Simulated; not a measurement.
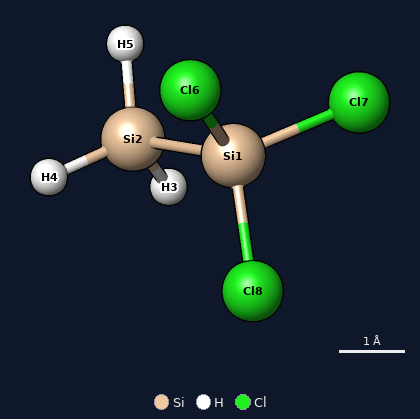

The structure as given in the input (ball-and-stick view, seen at a tilt; atoms are numbered from 1 in the order of the input). Bond lengths as drawn: Cl–Si 2.17 Å, H–Si 1.50 Å and Si–Si 2.35 Å.

Si2H3Cl3: molecular dynamics (part 1 of 3)

Si2H3Cl3, computed with RKS PBE0-D4/6-31G.

It belongs to a series of runs on one base structure; here: dynamics from the start. Figures and captions count atoms from 1; the log counts them from 0 in places.

### Input
```yaml
crystal:
  periodic: [false, false, false]
  atoms:
    - { symbol: Si, position_ang: [0.00041, 2.4e-05, -0.01445] }
    - { symbol: Si, position_ang: [8.6e-05, -3.6e-05, 2.336739] }
    - { symbol: H, position_ang: [-1.422797, -0.149374, 2.775174] }
    - { symbol: H, position_ang: [0.840784, -1.157572, 2.775447] }
    - { symbol: H, position_ang: [0.582134, 1.306861, 2.775324] }
    - { symbol: Cl, position_ang: [2.006602, 0.196837, -0.811019] }
    - { symbol: Cl, position_ang: [-1.172924, 1.638943, -0.811495] }
    - { symbol: Cl, position_ang: [-0.832095, -1.835684, -0.81142] }
basis:
  gaussian: { orbitals: "6-31G" }
hamiltonian:
  xc: pbe0
  dispersion: d4
md:
  timestep: 0.25
  n_steps: 100
  ensemble: nvt_nose_hoover
  temperature: 2000.0
  initial_velocities: maxwell_boltzmann
  seed: 374148
```

Launched with:
```bash
dft run input.yaml --threads 1 --pin off --max-ram 2048MiB --backend cpu --events-out ev --progress --plain --runs-dir out
```

### Output
```
Engine: dft, aarch64-unknown-linux-gnu
Functional definition: PBE0
  parameter a = 0.25
  parameter kappa = 0.804
  parameter beta = 0.06672455060314922
  exchange = (1 - a)*pbe_x(kappa = kappa, mu = beta*pi^2/3) + a*exact_x
  correlation = pbe_c(beta = beta)
849 factors; integrals over basis functions are off by at most 1.7e-4 eV
mean field evaluation 1: about -53349.6015 eV, gradient 2.0e1 eV
mean field evaluation 2: about -53348.7058 eV, gradient 2.7e1 eV
mean field evaluation 4: about -53351.1216 eV, gradient 3.3e-1 eV
mean field evaluation 8: about -53351.1244 eV, gradient 1.8e-3 eV
mean field -53351.12437607 eV, -1960.6176581297 hartree, gradient 5.2e-6 eV, S^2 0.000000; 0 other end points of the search recorded, 0 dependent functions left out
the calculation of the forces begins
reference -53351.12440532 eV, -1960.6176592047 hartree; 41, 41 occupied and 30, 30 virtual orbitals, 849 factors
md step     0: t =     0.00 fs  T =  2000.0 K  F+E_penalty+E_count = -53351.39167134 eV  E_kin = 1.551120 eV  conserved = -53349.84055136 eV  (22 SCF iters)
these checks for a lower state are left out or cut short: starts, cluster_reference, orbital_swaps, neighbouring_geometries, increment
849 factors; integrals over basis functions are off by at most 1.7e-4 eV
mean field evaluation 16: about -53351.1171 eV, gradient 3.0e-2 eV
mean field -53351.11707595 eV, -1960.6173898552 hartree, gradient 6.7e-5 eV, S^2 0.000000; 0 other end points of the search recorded, 0 dependent functions left out
the calculation of the forces begins
reference -53351.11710518 eV, -1960.6173909293 hartree; 41, 41 occupied and 30, 30 virtual orbitals, 849 factors
md step     1: t =     0.25 fs  T =  1990.5 K  F+E_penalty+E_count = -53351.38423129 eV  E_kin = 1.543789 eV  conserved = -53349.84044267 eV  (22 SCF iters)
[... from here on the SCF iterations and repeated set-up lines of each step are left out, up to the last step ...]
md step     2: t =     0.50 fs  T =  1963.2 K  F+E_penalty+E_count = -53351.36286174 eV  E_kin = 1.522550 eV  conserved = -53349.84031230 eV  (22 SCF iters)
md step     3: t =     0.75 fs  T =  1920.1 K  F+E_penalty+E_count = -53351.32930062 eV  E_kin = 1.489131 eV  conserved = -53349.84017044 eV  (22 SCF iters)
md step     4: t =     1.00 fs  T =  1863.8 K  F+E_penalty+E_count = -53351.28549814 eV  E_kin = 1.445475 eV  conserved = -53349.84002490 eV  (22 SCF iters)
md step     5: t =     1.25 fs  T =  1796.9 K  F+E_penalty+E_count = -53351.23348718 eV  E_kin = 1.393608 eV  conserved = -53349.83988355 eV  (23 SCF iters)
md step     6: t =     1.50 fs  T =  1722.0 K  F+E_penalty+E_count = -53351.17528181 eV  E_kin = 1.335540 eV  conserved = -53349.83975010 eV  (23 SCF iters)
md step     7: t =     1.75 fs  T =  1641.7 K  F+E_penalty+E_count = -53351.11281120 eV  E_kin = 1.273199 eV  conserved = -53349.83962637 eV  (23 SCF iters)
md step     8: t =     2.00 fs  T =  1558.1 K  F+E_penalty+E_count = -53351.04787265 eV  E_kin = 1.208381 eV  conserved = -53349.83951446 eV  (22 SCF iters)
md step     9: t =     2.25 fs  T =  1473.4 K  F+E_penalty+E_count = -53350.98209219 eV  E_kin = 1.142709 eV  conserved = -53349.83941725 eV  (25 SCF iters)
md step    10: t =     2.50 fs  T =  1389.4 K  F+E_penalty+E_count = -53350.91688661 eV  E_kin = 1.077598 eV  conserved = -53349.83933708 eV  (25 SCF iters)
md step    11: t =     2.75 fs  T =  1307.7 K  F+E_penalty+E_count = -53350.85343377 eV  E_kin = 1.014225 eV  conserved = -53349.83927478 eV  (25 SCF iters)
md step    12: t =     3.00 fs  T =  1229.5 K  F+E_penalty+E_count = -53350.79266475 eV  E_kin = 0.953525 eV  conserved = -53349.83922687 eV  (25 SCF iters)
md step    13: t =     3.25 fs  T =  1155.6 K  F+E_penalty+E_count = -53350.73530093 eV  E_kin = 0.896221 eV  conserved = -53349.83919128 eV  (20 SCF iters)
md step    14: t =     3.50 fs  T =  1086.8 K  F+E_penalty+E_count = -53350.68190765 eV  E_kin = 0.842883 eV  conserved = -53349.83916243 eV  (21 SCF iters)
md step    15: t =     3.75 fs  T =  1023.8 K  F+E_penalty+E_count = -53350.63295709 eV  E_kin = 0.793988 eV  conserved = -53349.83913750 eV  (21 SCF iters)
md step    16: t =     4.00 fs  T =   967.0 K  F+E_penalty+E_count = -53350.58885983 eV  E_kin = 0.749946 eV  conserved = -53349.83911565 eV  (21 SCF iters)
md step    17: t =     4.25 fs  T =   916.9 K  F+E_penalty+E_count = -53350.54997084 eV  E_kin = 0.711111 eV  conserved = -53349.83909786 eV  (20 SCF iters)
md step    18: t =     4.50 fs  T =   873.9 K  F+E_penalty+E_count = -53350.51657873 eV  E_kin = 0.677771 eV  conserved = -53349.83908473 eV  (21 SCF iters)
md step    19: t =     4.75 fs  T =   838.3 K  F+E_penalty+E_count = -53350.48889420 eV  E_kin = 0.650136 eV  conserved = -53349.83907699 eV  (23 SCF iters)
md step    20: t =     5.00 fs  T =   810.2 K  F+E_penalty+E_count = -53350.46703859 eV  E_kin = 0.628328 eV  conserved = -53349.83907410 eV  (21 SCF iters)
md step    21: t =     5.25 fs  T =   789.6 K  F+E_penalty+E_count = -53350.45104215 eV  E_kin = 0.612376 eV  conserved = -53349.83907861 eV  (21 SCF iters)
md step    22: t =     5.50 fs  T =   776.5 K  F+E_penalty+E_count = -53350.44083470 eV  E_kin = 0.602210 eV  conserved = -53349.83908913 eV  (21 SCF iters)
md step    23: t =     5.75 fs  T =   770.6 K  F+E_penalty+E_count = -53350.43625183 eV  E_kin = 0.597667 eV  conserved = -53349.83910532 eV  (21 SCF iters)
md step    24: t =     6.00 fs  T =   771.7 K  F+E_penalty+E_count = -53350.43703928 eV  E_kin = 0.598493 eV  conserved = -53349.83912654 eV  (21 SCF iters)
md step    25: t =     6.25 fs  T =   779.3 K  F+E_penalty+E_count = -53350.44286346 eV  E_kin = 0.604358 eV  conserved = -53349.83915107 eV  (21 SCF iters)
md step    26: t =     6.50 fs  T =   792.8 K  F+E_penalty+E_count = -53350.45333077 eV  E_kin = 0.614869 eV  conserved = -53349.83917847 eV  (20 SCF iters)
md step    27: t =     6.75 fs  T =   811.8 K  F+E_penalty+E_count = -53350.46800551 eV  E_kin = 0.629591 eV  conserved = -53349.83920800 eV  (21 SCF iters)
md step    28: t =     7.00 fs  T =   835.6 K  F+E_penalty+E_count = -53350.48642274 eV  E_kin = 0.648061 eV  conserved = -53349.83923944 eV  (21 SCF iters)
md step    29: t =     7.25 fs  T =   863.6 K  F+E_penalty+E_count = -53350.50808362 eV  E_kin = 0.669776 eV  conserved = -53349.83927640 eV  (21 SCF iters)
md step    30: t =     7.50 fs  T =   895.0 K  F+E_penalty+E_count = -53350.53241904 eV  E_kin = 0.694164 eV  conserved = -53349.83932317 eV  (27 SCF iters)
md step    31: t =     7.75 fs  T =   929.1 K  F+E_penalty+E_count = -53350.55874064 eV  E_kin = 0.720535 eV  conserved = -53349.83938167 eV  (27 SCF iters)
md step    32: t =     8.00 fs  T =   964.5 K  F+E_penalty+E_count = -53350.58620921 eV  E_kin = 0.748050 eV  conserved = -53349.83945249 eV  (26 SCF iters)
md step    33: t =     8.25 fs  T =  1000.2 K  F+E_penalty+E_count = -53350.61383094 eV  E_kin = 0.775718 eV  conserved = -53349.83953259 eV  (26 SCF iters)
md step    34: t =     8.50 fs  T =  1034.6 K  F+E_penalty+E_count = -53350.64048696 eV  E_kin = 0.802424 eV  conserved = -53349.83961812 eV  (26 SCF iters)
md step    35: t =     8.75 fs  T =  1066.3 K  F+E_penalty+E_count = -53350.66497721 eV  E_kin = 0.826969 eV  conserved = -53349.83970860 eV  (26 SCF iters)
md step    36: t =     9.00 fs  T =  1093.5 K  F+E_penalty+E_count = -53350.68605384 eV  E_kin = 0.848108 eV  conserved = -53349.83980114 eV  (26 SCF iters)
md step    37: t =     9.25 fs  T =  1114.8 K  F+E_penalty+E_count = -53350.70245971 eV  E_kin = 0.864584 eV  conserved = -53349.83989372 eV  (26 SCF iters)
md step    38: t =     9.50 fs  T =  1128.4 K  F+E_penalty+E_count = -53350.71296212 eV  E_kin = 0.875164 eV  conserved = -53349.83998541 eV  (25 SCF iters)
md step    39: t =     9.75 fs  T =  1133.0 K  F+E_penalty+E_count = -53350.71638550 eV  E_kin = 0.878676 eV  conserved = -53349.84007331 eV  (23 SCF iters)
md step    40: t =    10.00 fs  T =  1127.0 K  F+E_penalty+E_count = -53350.71165559 eV  E_kin = 0.874046 eV  conserved = -53349.84015387 eV  (26 SCF iters)
md step    41: t =    10.25 fs  T =  1109.3 K  F+E_penalty+E_count = -53350.69785503 eV  E_kin = 0.860361 eV  conserved = -53349.84022237 eV  (26 SCF iters)
md step    42: t =    10.50 fs  T =  1079.1 K  F+E_penalty+E_count = -53350.67429821 eV  E_kin = 0.836938 eV  conserved = -53349.84027283 eV  (26 SCF iters)
md step    43: t =    10.75 fs  T =  1035.9 K  F+E_penalty+E_count = -53350.64062649 eV  E_kin = 0.803425 eV  conserved = -53349.84029787 eV  (25 SCF iters)
md step    44: t =    11.00 fs  T =   979.8 K  F+E_penalty+E_count = -53350.59692370 eV  E_kin = 0.759911 eV  conserved = -53349.84028788 eV  (26 SCF iters)
md step    45: t =    11.25 fs  T =   911.7 K  F+E_penalty+E_count = -53350.54385349 eV  E_kin = 0.707069 eV  conserved = -53349.84023234 eV  (26 SCF iters)
md step    46: t =    11.50 fs  T =   833.3 K  F+E_penalty+E_count = -53350.48280773 eV  E_kin = 0.646299 eV  conserved = -53349.84012135 eV  (26 SCF iters)
md step    47: t =    11.75 fs  T =   747.7 K  F+E_penalty+E_count = -53350.41603969 eV  E_kin = 0.579857 eV  conserved = -53349.83994862 eV  (26 SCF iters)
md step    48: t =    12.00 fs  T =   658.8 K  F+E_penalty+E_count = -53350.34673740 eV  E_kin = 0.510929 eV  conserved = -53349.83971490 eV  (26 SCF iters)
md step    49: t =    12.25 fs  T =   572.0 K  F+E_penalty+E_count = -53350.27898614 eV  E_kin = 0.443588 eV  conserved = -53349.83943133 eV  (26 SCF iters)
md step    50: t =    12.50 fs  T =   493.3 K  F+E_penalty+E_count = -53350.21757140 eV  E_kin = 0.382597 eV  conserved = -53349.83912159 eV  (25 SCF iters)
md step    51: t =    12.75 fs  T =   429.4 K  F+E_penalty+E_count = -53350.16759376 eV  E_kin = 0.333020 eV  conserved = -53349.83882233 eV  (26 SCF iters)
md step    52: t =    13.00 fs  T =   386.4 K  F+E_penalty+E_count = -53350.13390272 eV  E_kin = 0.299669 eV  conserved = -53349.83857612 eV  (26 SCF iters)
md step    53: t =    13.25 fs  T =   369.3 K  F+E_penalty+E_count = -53350.12042982 eV  E_kin = 0.286435 eV  conserved = -53349.83842632 eV  (21 SCF iters)
md step    54: t =    13.50 fs  T =   381.2 K  F+E_penalty+E_count = -53350.12953822 eV  E_kin = 0.295657 eV  conserved = -53349.83840458 eV  (21 SCF iters)
md step    55: t =    13.75 fs  T =   422.5 K  F+E_penalty+E_count = -53350.16155023 eV  E_kin = 0.327653 eV  conserved = -53349.83852212 eV  (21 SCF iters)
md step    56: t =    14.00 fs  T =   490.7 K  F+E_penalty+E_count = -53350.21458087 eV  E_kin = 0.380559 eV  conserved = -53349.83876582 eV  (20 SCF iters)
md step    57: t =    14.25 fs  T =   580.9 K  F+E_penalty+E_count = -53350.28473533 eV  E_kin = 0.450521 eV  conserved = -53349.83910141 eV  (25 SCF iters)
md step    58: t =    14.50 fs  T =   686.2 K  F+E_penalty+E_count = -53350.36662972 eV  E_kin = 0.532210 eV  conserved = -53349.83948093 eV  (22 SCF iters)
md step    59: t =    14.75 fs  T =   798.8 K  F+E_penalty+E_count = -53350.45411649 eV  E_kin = 0.619531 eV  conserved = -53349.83985494 eV  (25 SCF iters)
md step    60: t =    15.00 fs  T =   910.8 K  F+E_penalty+E_count = -53350.54104877 eV  E_kin = 0.706383 eV  conserved = -53349.84018128 eV  (26 SCF iters)
md step    61: t =    15.25 fs  T =  1015.1 K  F+E_penalty+E_count = -53350.62193886 eV  E_kin = 0.787305 eV  conserved = -53349.84043057 eV  (25 SCF iters)
md step    62: t =    15.50 fs  T =  1106.2 K  F+E_penalty+E_count = -53350.69241849 eV  E_kin = 0.857940 eV  conserved = -53349.84059030 eV  (25 SCF iters)
md step    63: t =    15.75 fs  T =  1180.1 K  F+E_penalty+E_count = -53350.74946405 eV  E_kin = 0.915260 eV  conserved = -53349.84066073 eV  (25 SCF iters)
md step    64: t =    16.00 fs  T =  1234.7 K  F+E_penalty+E_count = -53350.79141792 eV  E_kin = 0.957591 eV  conserved = -53349.84065256 eV  (26 SCF iters)
md step    65: t =    16.25 fs  T =  1269.4 K  F+E_penalty+E_count = -53350.81785171 eV  E_kin = 0.984484 eV  conserved = -53349.84058166 eV  (26 SCF iters)
md step    66: t =    16.50 fs  T =  1284.9 K  F+E_penalty+E_count = -53350.82933942 eV  E_kin = 0.996487 eV  conserved = -53349.84046610 eV  (26 SCF iters)
md step    67: t =    16.75 fs  T =  1282.8 K  F+E_penalty+E_count = -53350.82719690 eV  E_kin = 0.994895 eV  conserved = -53349.84032290 eV  (25 SCF iters)
md step    68: t =    17.00 fs  T =  1265.5 K  F+E_penalty+E_count = -53350.81323162 eV  E_kin = 0.981495 eV  conserved = -53349.84016593 eV  (26 SCF iters)
md step    69: t =    17.25 fs  T =  1235.7 K  F+E_penalty+E_count = -53350.78952608 eV  E_kin = 0.958355 eV  conserved = -53349.84000503 eV  (26 SCF iters)
md step    70: t =    17.50 fs  T =  1196.1 K  F+E_penalty+E_count = -53350.75826796 eV  E_kin = 0.927651 eV  conserved = -53349.83984983 eV  (26 SCF iters)
md step    71: t =    17.75 fs  T =  1149.5 K  F+E_penalty+E_count = -53350.72161578 eV  E_kin = 0.891534 eV  conserved = -53349.83970472 eV  (26 SCF iters)
md step    72: t =    18.00 fs  T =  1098.6 K  F+E_penalty+E_count = -53350.68161444 eV  E_kin = 0.852042 eV  conserved = -53349.83957331 eV  (26 SCF iters)
md step    73: t =    18.25 fs  T =  1045.8 K  F+E_penalty+E_count = -53350.64013627 eV  E_kin = 0.811045 eV  conserved = -53349.83945745 eV  (27 SCF iters)
md step    74: t =    18.50 fs  T =   993.1 K  F+E_penalty+E_count = -53350.59884309 eV  E_kin = 0.770203 eV  conserved = -53349.83935810 eV  (27 SCF iters)
md step    75: t =    18.75 fs  T =   942.5 K  F+E_penalty+E_count = -53350.55915879 eV  E_kin = 0.730939 eV  conserved = -53349.83927714 eV  (23 SCF iters)
md step    76: t =    19.00 fs  T =   895.4 K  F+E_penalty+E_count = -53350.52224588 eV  E_kin = 0.694415 eV  conserved = -53349.83921554 eV  (21 SCF iters)
md step    77: t =    19.25 fs  T =   853.0 K  F+E_penalty+E_count = -53350.48899953 eV  E_kin = 0.661528 eV  conserved = -53349.83917185 eV  (21 SCF iters)
md step    78: t =    19.50 fs  T =   816.1 K  F+E_penalty+E_count = -53350.46007066 eV  E_kin = 0.632936 eV  conserved = -53349.83914160 eV  (21 SCF iters)
md step    79: t =    19.75 fs  T =   785.4 K  F+E_penalty+E_count = -53350.43591897 eV  E_kin = 0.609104 eV  conserved = -53349.83912066 eV  (21 SCF iters)
md step    80: t =    20.00 fs  T =   761.2 K  F+E_penalty+E_count = -53350.41686869 eV  E_kin = 0.590362 eV  conserved = -53349.83910616 eV  (21 SCF iters)
md step    81: t =    20.25 fs  T =   743.9 K  F+E_penalty+E_count = -53350.40314819 eV  E_kin = 0.576941 eV  conserved = -53349.83909672 eV  (21 SCF iters)
md step    82: t =    20.50 fs  T =   733.7 K  F+E_penalty+E_count = -53350.39490726 eV  E_kin = 0.568994 eV  conserved = -53349.83909205 eV  (20 SCF iters)
md step    83: t =    20.75 fs  T =   730.6 K  F+E_penalty+E_count = -53350.39221938 eV  E_kin = 0.566597 eV  conserved = -53349.83909252 eV  (21 SCF iters)
md step    84: t =    21.00 fs  T =   734.6 K  F+E_penalty+E_count = -53350.39507745 eV  E_kin = 0.569745 eV  conserved = -53349.83909824 eV  (21 SCF iters)
md step    85: t =    21.25 fs  T =   745.7 K  F+E_penalty+E_count = -53350.40339031 eV  E_kin = 0.578351 eV  conserved = -53349.83910944 eV  (21 SCF iters)
md step    86: t =    21.50 fs  T =   763.6 K  F+E_penalty+E_count = -53350.41698042 eV  E_kin = 0.592239 eV  conserved = -53349.83912604 eV  (21 SCF iters)
md step    87: t =    21.75 fs  T =   788.0 K  F+E_penalty+E_count = -53350.43558526 eV  E_kin = 0.611150 eV  conserved = -53349.83914775 eV  (21 SCF iters)
md step    88: t =    22.00 fs  T =   818.4 K  F+E_penalty+E_count = -53350.45886283 eV  E_kin = 0.634746 eV  conserved = -53349.83917396 eV  (21 SCF iters)
md step    89: t =    22.25 fs  T =   854.4 K  F+E_penalty+E_count = -53350.48640180 eV  E_kin = 0.662620 eV  conserved = -53349.83920387 eV  (21 SCF iters)
md step    90: t =    22.50 fs  T =   895.2 K  F+E_penalty+E_count = -53350.51773689 eV  E_kin = 0.694307 eV  conserved = -53349.83923738 eV  (21 SCF iters)
md step    91: t =    22.75 fs  T =   940.4 K  F+E_penalty+E_count = -53350.55236155 eV  E_kin = 0.729308 eV  conserved = -53349.83927102 eV  (21 SCF iters)
md step    92: t =    23.00 fs  T =   989.1 K  F+E_penalty+E_count = -53350.58975085 eV  E_kin = 0.767098 eV  conserved = -53349.83930652 eV  (22 SCF iters)
md step    93: t =    23.25 fs  T =  1040.7 K  F+E_penalty+E_count = -53350.62935882 eV  E_kin = 0.807132 eV  conserved = -53349.83934352 eV  (27 SCF iters)
md step    94: t =    23.50 fs  T =  1094.5 K  F+E_penalty+E_count = -53350.67061449 eV  E_kin = 0.848840 eV  conserved = -53349.83938531 eV  (26 SCF iters)
md step    95: t =    23.75 fs  T =  1149.6 K  F+E_penalty+E_count = -53350.71289506 eV  E_kin = 0.891596 eV  conserved = -53349.83943324 eV  (26 SCF iters)
md step    96: t =    24.00 fs  T =  1205.2 K  F+E_penalty+E_count = -53350.75550560 eV  E_kin = 0.934706 eV  conserved = -53349.83948806 eV  (23 SCF iters)
md step    97: t =    24.25 fs  T =  1260.2 K  F+E_penalty+E_count = -53350.79766879 eV  E_kin = 0.977394 eV  conserved = -53349.83954912 eV  (26 SCF iters)
md step    98: t =    24.50 fs  T =  1313.6 K  F+E_penalty+E_count = -53350.83853269 eV  E_kin = 1.018808 eV  conserved = -53349.83961499 eV  (26 SCF iters)
md step    99: t =    24.75 fs  T =  1364.2 K  F+E_penalty+E_count = -53350.87719024 eV  E_kin = 1.058042 eV  conserved = -53349.83968540 eV  (24 SCF iters)
these checks for a lower state are left out or cut short: starts, cluster_reference, orbital_swaps, neighbouring_geometries, increment
849 factors; integrals over basis functions are off by at most 1.7e-4 eV
mean field -53350.64229457 eV, -1960.5999419612 hartree, gradient 8.5e-5 eV, S^2 0.000000; 0 other end points of the search recorded, 0 dependent functions left out
the calculation of the forces begins
reference -53350.64232350 eV, -1960.5999430244 hartree; 41, 41 occupied and 30, 30 virtual orbitals, 849 factors
849 factors; integrals over basis functions are off by at most 1.7e-4 eV
mean field evaluation 736: about -53350.6423 eV, gradient 1.5e-3 eV
mean field -53350.64229457 eV, -1960.5999419612 hartree, gradient 8.5e-5 eV, S^2 0.000000; 1 other end points of the search recorded, 0 dependent functions left out
the calculation of the forces begins
reference -53350.64232350 eV, -1960.5999430244 hartree; 41, 41 occupied and 30, 30 virtual orbitals, 849 factors
md step   100: t =    25.00 fs  T =  1410.8 K  F+E_penalty+E_count = -53350.91269359 eV  E_kin = 1.094148 eV  conserved = -53349.83975704 eV  (23 SCF iters)
```

A run of the PBE0-D4/6-31G dynamics calculation behind this (8 atoms in its input) took 8.1 min of wall time on one thread of Arm Neoverse V2, with a peak memory of 0.17 GiB. The host was shared with other jobs. The program was a development build.
